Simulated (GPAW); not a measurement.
## 1T-HgBr2 monolayer: work function by functional and basis

Wanted: work functions and dipole of 1T-HgBr2 monolayer, with the cost of each level. Where a layer proves gapped, the work function hangs on where the smearing puts the Fermi level, and the band edges take its place.

Method: GPAW, PAW setups; layer in a repeated cell with vacuum, relaxation of atoms and in-plane cell, in the first sound run; inputs show where later runs differ, in GPAW 26.7.0.

**1. The structure**

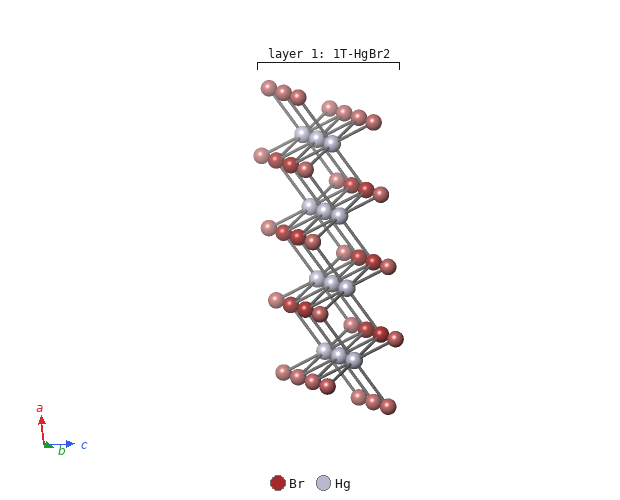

Start, viewed from the side, with the c axis across the page; bromine red, mercury light grey. 3×2×1 cells are drawn. Some periodic images of atoms are drawn too.

The cell holds 3 atoms: 2 Br and 1 Hg. Cell: a = 3.444 Å, b = 3.444 Å, c = 16.944 Å, α = 90.0°, β = 90.0°, γ = 120.0°. Vacuum lies along c.

**2. Relaxing the atoms**

Forces are removed first; all later runs use this geometry.

Contents of run.py:

```python
import json
import numpy as np
from ase import Atoms
from ase.filters import FrechetCellFilter
from ase.optimize import BFGS
from gpaw import GPAW, PW

slab = Atoms(
    ['Br', 'Hg', 'Br'],
    positions=[
        [1.72193, 0.99416, 7.00000],
        [0.00000, 0.00000, 8.47217],
        [-0.00000, 1.98832, 9.94433]],
    cell=[[3.44386, 0.0, 0.0], [-1.72193, 2.98247, 0.0], [0.0, 0.0, 16.9443]],
    pbc=[True, True, True])

slab.calc = GPAW(mode=PW(600), xc='PBE', kpts={'size': (9, 9, 1), 'gamma': True},
                 occupations={'name': 'fermi-dirac', 'width': 0.05}, nbands='160%',
                 convergence={'density': 1e-05}, maxiter=200,
                 symmetry={'tolerance': 1e-3}, txt='slab.txt')
result = {}
# The in-plane cell is free; stress needs a cell that repeats along all three vectors
path = []
opt = BFGS(FrechetCellFilter(slab, mask=[1, 1, 0, 0, 0, 1]), maxstep=0.2)
opt.attach(lambda: path.append((slab.get_potential_energy(), slab.positions.tolist(), slab.get_forces().tolist())))
result['relaxed'] = bool(opt.run(fmax=0.02, steps=45))
result['path'] = path
result['cell'] = slab.cell.tolist()
print('in-plane lattice', slab.cell.cellpar().round(4)[[0, 1, 5]])
energy = slab.get_potential_energy()
fermi = slab.calc.get_fermi_level()
v = slab.calc.get_electrostatic_potential().mean((0, 1)) - fermi
n = slab.calc.get_pseudo_density().mean((0, 1))
L = slab.cell[2, 2]
z = np.arange(len(v)) * L / len(v)
low, high = slab.positions[:, 2].min(), slab.positions[:, 2].max()
below, above = np.interp([low - 4.8, high + 4.8], z, v)
slopes = [np.interp(x, z, np.gradient(v, z)) for x in (low - 4.8, high + 4.8)]
eps = np.array([[slab.calc.get_eigenvalues(k, s) for k in range(len(slab.calc.get_ibz_k_points()))]
                for s in range(slab.calc.get_number_of_spins())]) - fermi
top, bottom = eps[eps < 0].max(), eps[eps > 0].min()
dipole = slab.get_dipole_moment()[2]
print(f'energy {energy:.4f} eV, Fermi level {fermi:.4f} eV, dipole {dipole:.5f} e A')
print(f'potential 4.8 A off the faces, from the Fermi level: lower {below:.4f} eV, upper {above:.4f} eV')
print(f'slope of the potential there: lower {slopes[0]:.5f}, upper {slopes[1]:.5f} eV/A')
print(f'nearest levels on the mesh: {top:.4f} and {bottom:.4f} eV')
print('magnetic moment', round(slab.get_magnetic_moment(), 3))
result.update(energy=energy, fermi=fermi, dipole=dipole, below=below, above=above, slopes=slopes, edges=[top, bottom],
              z=z.tolist(), v=v.tolist(), n=n.tolist(), positions=slab.positions.tolist(),
              forces=slab.get_forces(apply_constraint=False).tolist(), moments=slab.get_magnetic_moments().tolist())
json.dump(result, open('result.json', 'w'))
```

Run with:

```
> OMP_NUM_THREADS=1 OPENBLAS_NUM_THREADS=1 python run.py
```

Output:

```text
Step          Energy          fmax
BFGS:    0       -2.012681        6.702903
BFGS:    1       -3.763925        4.269815
BFGS:    2       -5.133844        1.683805
BFGS:    3       -5.394397        0.765711
BFGS:    4       -5.447277        0.347165
BFGS:    5       -5.457336        0.363155
BFGS:    6       -5.468385        0.413451
BFGS:    7       -5.490027        0.428507
BFGS:    8       -5.518094        0.347269
BFGS:    9       -5.540627        0.165943
BFGS:   10       -5.547241        0.051277
BFGS:   11       -5.547667        0.006600
in-plane lattice [  4.1455   4.1455 120.    ]
energy -5.5477 eV, Fermi level -2.8129 eV, dipole 0.00035 e A
potential 4.8 A off the faces, from the Fermi level: lower 5.9136 eV, upper 5.9125 eV
slope of the potential there: lower 0.00024, upper 0.00030 eV/A
nearest levels on the mesh: -1.1382 and 0.9775 eV
magnetic moment 0.0
```

It took 17 min on 1 thread of Arm Neoverse N1, shared host; peak memory 0.39 GiB.

Numbers from this step:

| Item | Value |
| --- | --- |
| dipole along the normal | 3.51e-4 e·Å |
| levels nearest the Fermi level on the mesh | -1.138, 0.9775 eV from the Fermi level |

The electrostatic potential energy of an electron (without an applied field's), less the Fermi level, planar mean by z:

```csv
z (Å),"electrostatic potential energy of an electron (without an applied field's), less the Fermi level, planar mean (eV)"
0,5.91
1,5.91
2,5.91
3,5.91
4,5.91
5,5.81
6,3.61
7,-8.58
8,-4.67
9,-3.86
10,-8.89
11,3.96
12,5.83
13,5.91
14,5.91
15,5.91
16,5.91
```

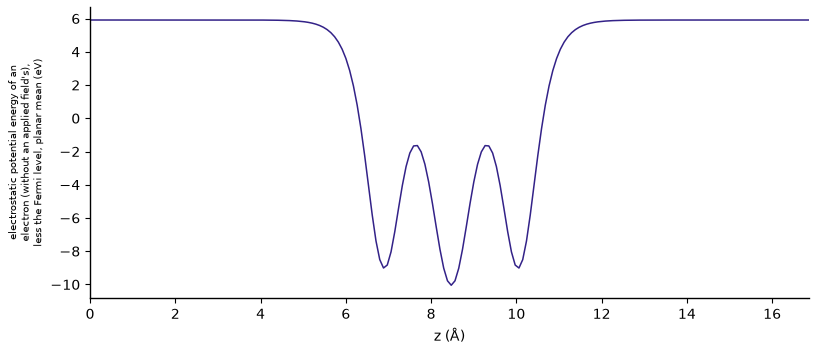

Electrostatic potential energy of an electron (without an applied field's), less the Fermi level, planar mean against z.

Pseudo valence density, planar mean against z:

```csv
z (Å),"pseudo valence density, planar mean (e/Å³)"
2,0
4,2.4e-4
6,0.119
8,0.566
10,0.269
12,0.00453
14,8.9e-6
```

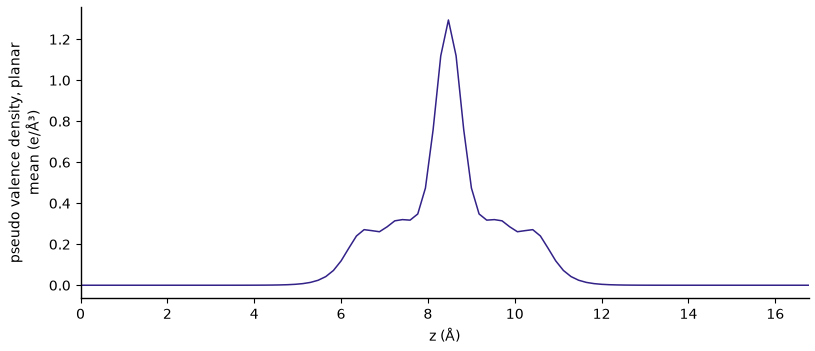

Pseudo valence density, planar mean, plotted against z.

The relaxation lowered the energy of the cell by 3.53 eV (energies extrapolated to zero smearing; the optimiser's log prints free energies). The largest force left on a free atom is 0.0025 eV/Å.

**3. Plane waves, PBE**

The work function is the vacuum plateau of the electrostatic potential less the Fermi level; a dipole layer lets the two faces have plateaus of their own.

This step: GPAW, PAW setups; slab in vacuum (GPAW 26.7.0).

The cell differs from the one that the last finished run ended in (c 16.944 → 17.171 Å).

run.py, as its differences from that of step 2:

```diff
@@ -3,4 +3,2 @@
 from ase import Atoms
-from ase.filters import FrechetCellFilter
-from ase.optimize import BFGS
 from gpaw import GPAW, PW
@@ -10,21 +8,14 @@
     positions=[
-        [1.72193, 0.99416, 7.00000],
-        [0.00000, 0.00000, 8.47217],
-        [-0.00000, 1.98832, 9.94433]],
-    cell=[[3.44386, 0.0, 0.0], [-1.72193, 2.98247, 0.0], [0.0, 0.0, 16.9443]],
-    pbc=[True, True, True])
+        [2.07273, 1.19669, 7.00000],
+        [-0.00000, -0.00000, 8.58559],
+        [0.00000, 2.39339, 10.17117]],
+    cell=[[4.14546, -0.0, 0.0], [-2.07273, 3.59007, 0.0], [0.0, 0.0, 17.1712]],
+    pbc=[True, True, False])
 
-slab.calc = GPAW(mode=PW(600), xc='PBE', kpts={'size': (9, 9, 1), 'gamma': True},
+slab.calc = GPAW(mode=PW(400), xc='PBE', kpts={'size': (9, 9, 1), 'gamma': True},
                  occupations={'name': 'fermi-dirac', 'width': 0.05}, nbands='160%',
                  convergence={'density': 1e-05}, maxiter=200,
+                 poissonsolver={'dipolelayer': 'xy'},
                  symmetry={'tolerance': 1e-3}, txt='slab.txt')
 result = {}
-# The in-plane cell is free; stress needs a cell that repeats along all three vectors
-path = []
-opt = BFGS(FrechetCellFilter(slab, mask=[1, 1, 0, 0, 0, 1]), maxstep=0.2)
-opt.attach(lambda: path.append((slab.get_potential_energy(), slab.positions.tolist(), slab.get_forces().tolist())))
-result['relaxed'] = bool(opt.run(fmax=0.02, steps=45))
-result['path'] = path
-result['cell'] = slab.cell.tolist()
-print('in-plane lattice', slab.cell.cellpar().round(4)[[0, 1, 5]])
 energy = slab.get_potential_energy()
```

Output:

```text
energy -5.4861 eV, Fermi level -2.8638 eV, dipole -0.00031 e A
potential 4.8 A off the faces, from the Fermi level: lower 5.9213 eV, upper 5.9250 eV
slope of the potential there: lower -0.00007, upper 0.00007 eV/A
nearest levels on the mesh: -1.1288 and 0.9849 eV
magnetic moment 0.0
```

Elapsed: 50 s, on 1 thread; peak memory 0.2 GiB.

This step gave:

| Quantity | Value |
| --- | --- |
| dipole along the normal | -3.10e-4 e·Å |
| levels nearest the Fermi level on the mesh | -1.129, 0.9849 eV from the Fermi level |
| upper work function | 5.925 eV |
| lower work function | 5.921 eV |
| upper ionisation energy | 7.054 eV |

Table of electrostatic potential energy of an electron (without an applied field's), less the Fermi level, planar mean by z:

```csv
z (Å),"electrostatic potential energy of an electron (without an applied field's), less the Fermi level, planar mean (eV)"
0,5.92
2,5.92
4,5.92
6,4.30
8,-3.17
10,-8.00
12,5.81
14,5.92
16,5.93
```

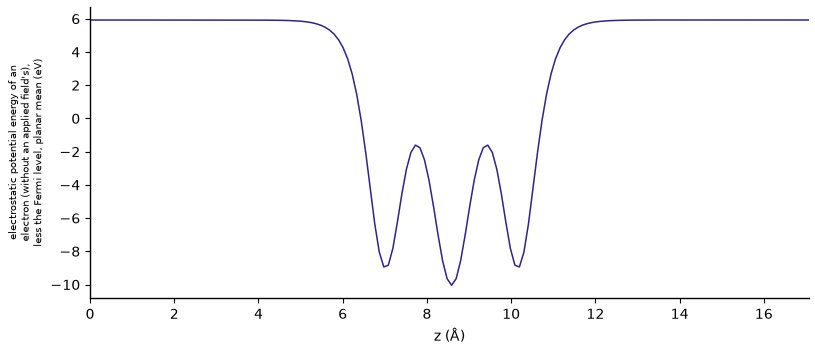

Electrostatic potential energy of an electron (without an applied field's), less the Fermi level, planar mean against z.

Table of pseudo valence density, planar mean by z:

```csv
z (Å),"pseudo valence density, planar mean (e/Å³)"
3,6.8e-6
4,1.7e-4
5,0.00397
6,0.0871
7,0.267
8,0.442
9,0.646
10,0.285
11,0.140
12,0.00663
13,3.0e-4
14,1.3e-5
```

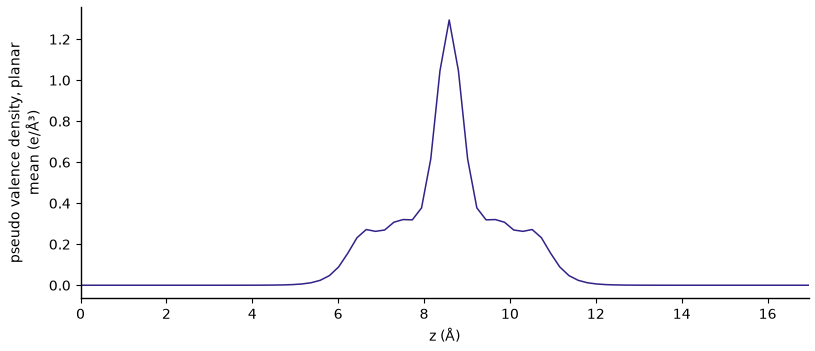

Pseudo valence density, planar mean against z.

The layer is gapped, so the Fermi level lies somewhere inside the gap, set by smearing and numerics, and these work functions are no property of the material; the band edges below the vacuum level are. The potential is flat to 7.0e-5 eV/Å where it is read, so the vacuum is wide enough.

**4. Self-consistent run: xc = "revPBE"**

The same geometry under revPBE, to see how far the functional moves the levels against the vacuum.

run.py, as its differences from that of step 3:

```diff
@@ -14,3 +14,3 @@
 
-slab.calc = GPAW(mode=PW(400), xc='PBE', kpts={'size': (9, 9, 1), 'gamma': True},
+slab.calc = GPAW(mode=PW(400), xc='revPBE', kpts={'size': (9, 9, 1), 'gamma': True},
                  occupations={'name': 'fermi-dirac', 'width': 0.05}, nbands='160%',
```

Output:

```text
energy -4.7288 eV, Fermi level -2.7303 eV, dipole -0.00031 e A
potential 4.8 A off the faces, from the Fermi level: lower 5.7868 eV, upper 5.7905 eV
slope of the potential there: lower -0.00007, upper 0.00007 eV/A
nearest levels on the mesh: -1.1916 and 0.9978 eV
magnetic moment 0.0
```

Run time: 49 s. Hardware: 1 thread; peak memory 0.2 GiB.

This step gave:

```yaml
levels_nearest_the_fermi_level_on_the_mesh: -1.192, 0.9978 eV from the Fermi level
upper_work_function: 5.791 eV
lower_work_function: 5.787 eV
upper_ionisation_energy: 6.982 eV
```

The electrostatic potential energy of an electron (without an applied field's), less the Fermi level, planar mean by z:

```csv
z (Å),"electrostatic potential energy of an electron (without an applied field's), less the Fermi level, planar mean (eV)"
0,5.79
1,5.79
2,5.79
3,5.79
4,5.78
5,5.72
6,4.17
7,-9.05
8,-3.30
9,-5.68
10,-8.14
11,3.01
12,5.67
13,5.79
14,5.79
15,5.79
16,5.79
17,5.79
```

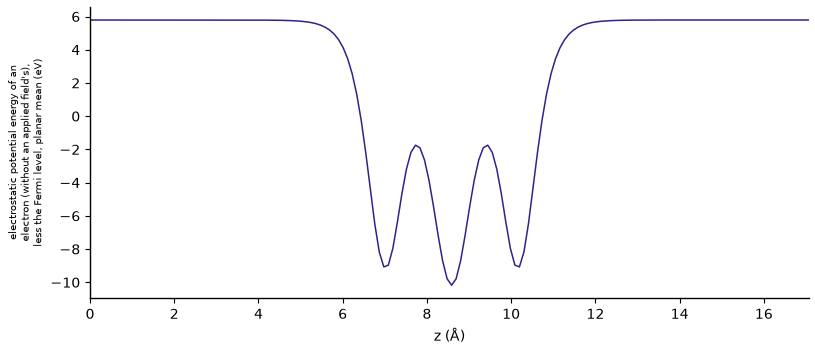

Electrostatic potential energy of an electron (without an applied field's), less the Fermi level, planar mean, plotted against z.

Pseudo valence density, planar mean against z:

```csv
z (Å),"pseudo valence density, planar mean (e/Å³)"
3,7.3e-6
4,1.8e-4
5,0.00391
6,0.0872
7,0.267
8,0.442
9,0.645
10,0.285
11,0.140
12,0.00654
13,3.0e-4
14,1.4e-5
```

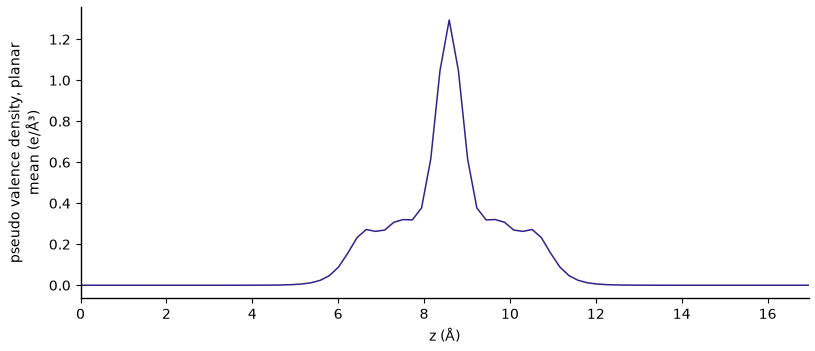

Pseudo valence density, planar mean against z.

Force by atom:

```csv
atom,x (eV/Å),y (eV/Å),z (eV/Å),size
Br1,0.000,0.000,-0.159,0.159
Hg2,0.000,0.000,0.000,0.000
Br3,0.000,0.000,0.159,0.159
```

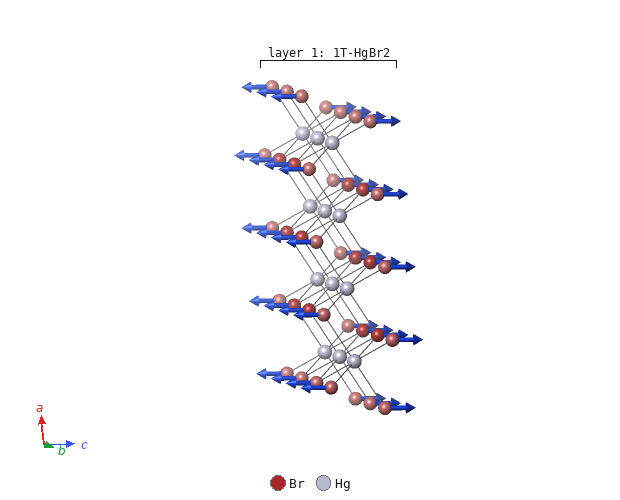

Force as arrows, the longest 0.159 eV/Å. 3×2×1 cells are drawn. Some periodic images of atoms are drawn too.

The highest filled level lies 1.19 eV under the Fermi level, so the ionisation energy from the upper face is 5.791 + 1.19 = 6.982 eV, against 7.054 eV in the base run.

**5. Self-consistent run: xc = "RPBE"**

The same geometry under RPBE, to see how far the functional moves the levels against the vacuum.

run.py, as its differences from that of step 4:

```diff
@@ -14,3 +14,3 @@
 
-slab.calc = GPAW(mode=PW(400), xc='revPBE', kpts={'size': (9, 9, 1), 'gamma': True},
+slab.calc = GPAW(mode=PW(400), xc='RPBE', kpts={'size': (9, 9, 1), 'gamma': True},
                  occupations={'name': 'fermi-dirac', 'width': 0.05}, nbands='160%',
```

Output:

```text
energy -4.6679 eV, Fermi level -2.6788 eV, dipole -0.00031 e A
potential 4.8 A off the faces, from the Fermi level: lower 5.7468 eV, upper 5.7505 eV
slope of the potential there: lower -0.00007, upper 0.00007 eV/A
nearest levels on the mesh: -1.2421 and 0.9570 eV
magnetic moment 0.0
```

Run time: 50 s. Hardware: 1 thread; peak memory 0.2 GiB.

Numbers from this step:

```yaml
dipole_along_the_normal: -3.09e-4 e·Å
levels_nearest_the_fermi_level_on_the_mesh: -1.242, 0.9570 eV from the Fermi level
upper_work_function: 5.751 eV
lower_work_function: 5.747 eV
upper_ionisation_energy: 6.993 eV
```

Electrostatic potential energy of an electron (without an applied field's), less the Fermi level, planar mean against z:

```csv
z (Å),"electrostatic potential energy of an electron (without an applied field's), less the Fermi level, planar mean (eV)"
0,5.75
1,5.75
2,5.75
3,5.75
4,5.74
5,5.67
6,4.11
7,-9.12
8,-3.39
9,-5.76
10,-8.21
11,2.95
12,5.63
13,5.74
14,5.75
15,5.75
16,5.75
17,5.75
```

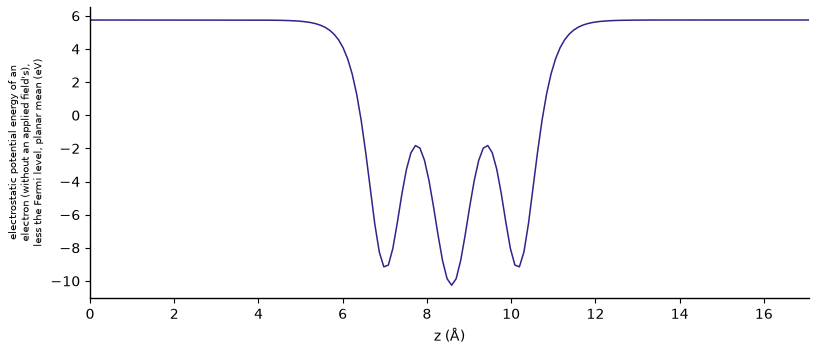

Electrostatic potential energy of an electron (without an applied field's), less the Fermi level, planar mean, plotted against z.

The highest filled level lies 1.24 eV under the Fermi level, so the ionisation energy from the upper face is 5.751 + 1.24 = 6.993 eV, against 7.054 eV in the base run.

**6. Self-consistent run: xc = "LDA"**

The same geometry under LDA, to see how far the functional moves the levels against the vacuum.

run.py, as its differences from that of step 5:

```diff
@@ -14,3 +14,3 @@
 
-slab.calc = GPAW(mode=PW(400), xc='RPBE', kpts={'size': (9, 9, 1), 'gamma': True},
+slab.calc = GPAW(mode=PW(400), xc='LDA', kpts={'size': (9, 9, 1), 'gamma': True},
                  occupations={'name': 'fermi-dirac', 'width': 0.05}, nbands='160%',
```

Output:

```text
energy -7.0130 eV, Fermi level -3.1978 eV, dipole -0.00031 e A
potential 4.8 A off the faces, from the Fermi level: lower 6.2285 eV, upper 6.2323 eV
slope of the potential there: lower -0.00006, upper 0.00006 eV/A
nearest levels on the mesh: -1.0170 and 0.9272 eV
magnetic moment 0.0
```

It took 47 s on 1 thread; peak memory 0.2 GiB.

Numbers from this step:

```
dipole along the normal                    : -3.10e-4 e·Å
levels nearest the Fermi level on the mesh : -1.017, 0.9272 eV from the Fermi level
upper work function                        : 6.232 eV
lower work function                        : 6.229 eV
upper ionisation energy                    : 7.249 eV
```

The electrostatic potential energy of an electron (without an applied field's), less the Fermi level, planar mean by z:

```csv
z (Å),"electrostatic potential energy of an electron (without an applied field's), less the Fermi level, planar mean (eV)"
0,6.23
2,6.23
4,6.23
6,4.61
8,-2.73
10,-7.60
12,6.12
14,6.23
16,6.23
```

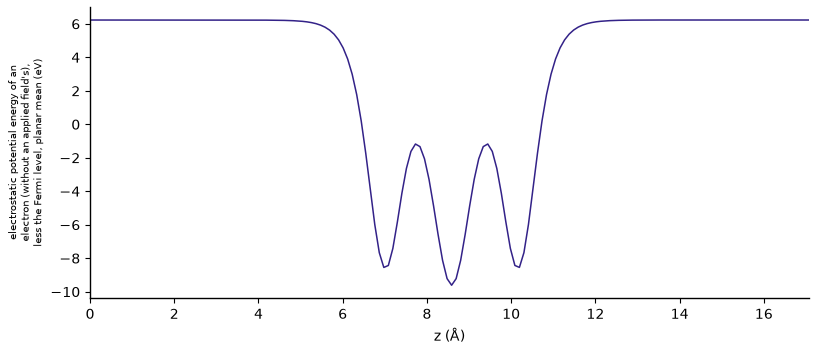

Electrostatic potential energy of an electron (without an applied field's), less the Fermi level, planar mean, plotted against z.

The highest filled level lies 1.02 eV under the Fermi level, so the ionisation energy from the upper face is 6.232 + 1.02 = 7.249 eV, against 7.054 eV in the base run.

**7. OptPBE vdW: xc = "optPBE-vdW"**

The same geometry under optPBE-vdW, to see how far the functional moves the levels against the vacuum (the van der Waals functionals take revPBE setups).

run.py, as its differences from that of step 6:

```diff
@@ -14,3 +14,3 @@
 
-slab.calc = GPAW(mode=PW(400), xc='LDA', kpts={'size': (9, 9, 1), 'gamma': True},
+slab.calc = GPAW(mode=PW(400), xc='optPBE-vdW', kpts={'size': (9, 9, 1), 'gamma': True},
                  occupations={'name': 'fermi-dirac', 'width': 0.05}, nbands='160%',
```

Output:

```text
energy -45.5952 eV, Fermi level -3.0465 eV, dipole -0.00031 e A
potential 4.8 A off the faces, from the Fermi level: lower 6.1582 eV, upper 6.1619 eV
slope of the potential there: lower -0.00009, upper 0.00009 eV/A
nearest levels on the mesh: -1.1141 and 0.9874 eV
magnetic moment 0.0
```

It took 67 s on 1 thread; peak memory 0.37 GiB.

Numbers from this step:

```yaml
dipole_along_the_normal: -3.09e-4 e·Å
levels_nearest_the_fermi_level_on_the_mesh: -1.114, 0.9874 eV from the Fermi level
upper_work_function: 6.162 eV
lower_work_function: 6.158 eV
upper_ionisation_energy: 7.276 eV
```

The highest filled level lies 1.11 eV under the Fermi level, so the ionisation energy from the upper face is 6.162 + 1.11 = 7.276 eV, against 7.054 eV in the base run.

(Continued in part 2 of 2.)

[Logs are printed without paths, hosts, clocks, repeated set-up lines and the standing remarks that a program may print on its own settings, such as how far it seeks lower states.]

[Hosts, paths, dates, database ids (printed as entryN), source tags and the programs' standing remarks are cut or masked in the printed files.]
